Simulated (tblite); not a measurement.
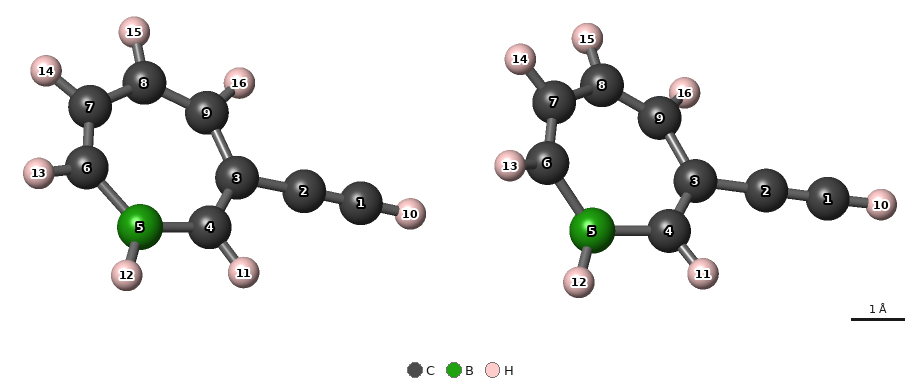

Two geometries of C₈H₇B, drawn at one scale. One is the start of a relaxation, the other its converged end. The picture is a ball-and-stick view, seen at a tilt.

These are results of GFN2-xTB geometry optimisation, gas phase (tblite), not measurements. 

Which one is relaxed?

The left one is the relaxed one. H14 moves most after the best rigid fit: 0.55 Å. By element the largest moves are H 0.55 Å, B 0.33 Å, C 0.27 Å. Near-neighbour distances that change, for instance: C7–C8 1.479 → 1.415 Å, C4–B5 1.574 → 1.521 Å, B5–C6 1.578 → 1.527 Å, C3–C9 1.475 → 1.423 Å. Among the angles between lasting bonds that change: B5–C6–C7 123.5° → 129.2°, C4–B5–H12 112.7° → 118.1°, C3–C4–B5 124.5° → 129.2°. The energy falls by 41.8 kJ/mol in 75 geometry steps.

Run time: the GFN2-xTB geometry optimisation behind this (16 atoms in its input) took 0.36 s of wall time on one thread of Arm Neoverse V2, with a peak memory of 0.17 GiB. The host was shared with other jobs.
